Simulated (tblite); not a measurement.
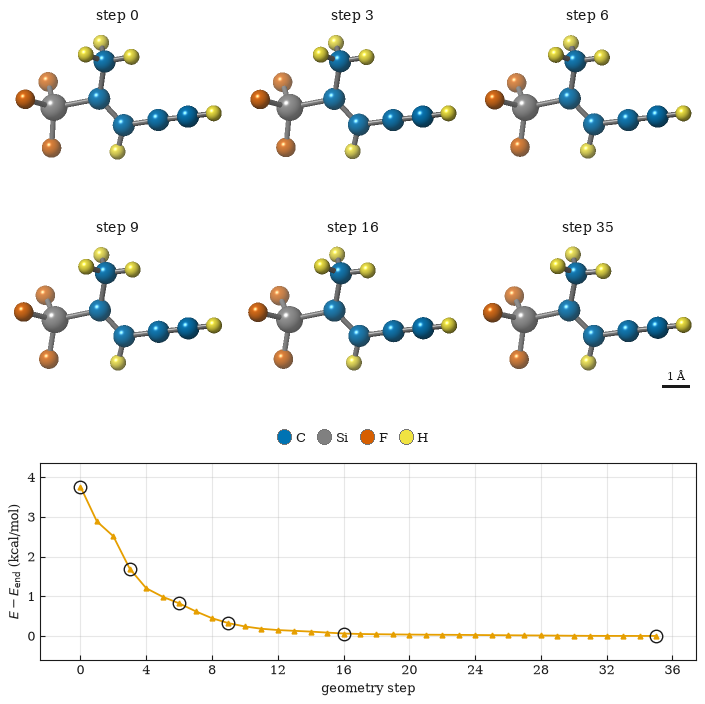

Frames of a relaxation of C₅H₅F₃Si, marked on the history of the run. Style: ball-and-stick. Shown at a tilt.

Method: GFN2-xTB geometry optimisation, gas phase (tblite). 

Describe the path.

Answer. The largest moves after the best rigid fit, 0.16 Å, are those of F atoms. Largest moves by element: F 0.16 Å, H 0.11 Å, C 0.07 Å, Si 0.02 Å. Near-neighbour distances that change, for instance: C–C 1.365 → 1.345 Å, C–Si 1.875 → 1.862 Å, C–C 1.492 → 1.502 Å, C–C 1.210 → 1.202 Å. Among the angles between lasting bonds that change: F–Si–F 110.6° → 103.5°, C–Si–F 108.2° → 114.3°, F–Si–F 110.6° → 104.8°. After 35 geometry steps the energy has fallen by 3.76 kcal/mol. The run took 0.78 s on 1 thread of Intel(R) Xeon(R) Processor @ 2.50GHz (shared host). From step 0 to 3: the Si atom moves most (0.04 Å), energy −2.07 kcal/mol. From step 3 to 6: F atoms move most (0.05 Å), energy −0.87 kcal/mol. From step 6 to 9: F atoms move most (0.05 Å), energy −0.50 kcal/mol. From step 9 to 16: H atoms move most (0.04 Å), energy −0.26 kcal/mol. From step 16 to 35: an H atom moves most (0.04 Å), energy −0.06 kcal/mol.

```json
{"step": "0", "E − E(0), kcal/mol": "0.00"}
{"step": "1", "E − E(0), kcal/mol": "-0.88"}
{"step": "2", "E − E(0), kcal/mol": "-1.25"}
{"step": "3", "E − E(0), kcal/mol": "-2.07"}
{"step": "4", "E − E(0), kcal/mol": "-2.56"}
{"step": "5", "E − E(0), kcal/mol": "-2.77"}
{"step": "6", "E − E(0), kcal/mol": "-2.94"}
{"step": "7", "E − E(0), kcal/mol": "-3.14"}
{"step": "8", "E − E(0), kcal/mol": "-3.31"}
{"step": "9", "E − E(0), kcal/mol": "-3.44"}
{"step": "10", "E − E(0), kcal/mol": "-3.52"}
{"step": "11", "E − E(0), kcal/mol": "-3.58"}
{"step": "13", "E − E(0), kcal/mol": "-3.63"}
{"step": "14", "E − E(0), kcal/mol": "-3.65"}
{"step": "15", "E − E(0), kcal/mol": "-3.68"}
{"step": "17", "E − E(0), kcal/mol": "-3.71"}
{"step": "18", "E − E(0), kcal/mol": "-3.72"}
{"step": "19", "E − E(0), kcal/mol": "-3.72"}
{"step": "21", "E − E(0), kcal/mol": "-3.73"}
{"step": "22", "E − E(0), kcal/mol": "-3.73"}
{"step": "23", "E − E(0), kcal/mol": "-3.73"}
{"step": "24", "E − E(0), kcal/mol": "-3.74"}
{"step": "26", "E − E(0), kcal/mol": "-3.74"}
{"step": "27", "E − E(0), kcal/mol": "-3.75"}
{"step": "28", "E − E(0), kcal/mol": "-3.75"}
{"step": "30", "E − E(0), kcal/mol": "-3.76"}
{"step": "31", "E − E(0), kcal/mol": "-3.76"}
{"step": "32", "E − E(0), kcal/mol": "-3.76"}
{"step": "34", "E − E(0), kcal/mol": "-3.76"}
{"step": "35", "E − E(0), kcal/mol": "-3.76"}
```
